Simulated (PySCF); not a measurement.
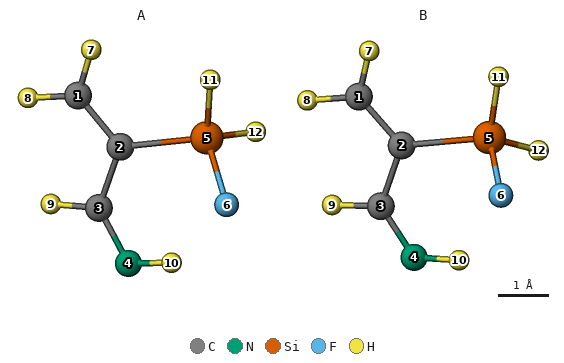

Two geometries of C3H6FNSi, drawn at one scale. One is the start of a relaxation, the other its converged end. The picture is a ball-and-stick view, seen at a tilt.

These are results of PySCF 2.14.0, density-fitted response routines, PBE0-D3(BJ)/def2-SVP geometry optimisation, gas phase, not measurements. 

Which one is relaxed?

Answer. Structure A is the relaxed one. The start comes from GFN2-xTB. Its atoms were then displaced at random by about 0.01 Å. The atom that moves furthest after the best rigid fit is H12 (0.38 Å). By element the largest moves are H 0.38 Å, F 0.36 Å, N 0.18 Å, C 0.05 Å, Si 0.02 Å. Near-neighbour distances that change, for instance: Si5–H12 1.444 → 1.489 Å, Si5–H11 1.448 → 1.488 Å, C3–H9 1.067 → 1.106 Å, C3–N4 1.238 → 1.270 Å. Bond angles that change, for instance: C3–N4–H10 119.5° → 111.4°, F6–Si5–H11 104.0° → 109.1°, H11–Si5–H12 115.4° → 111.3°. The energy falls by 5.33 kcal/mol in 13 geometry steps. Cost: 74 s on 1 thread of Arm Neoverse V1, with other jobs on the host.
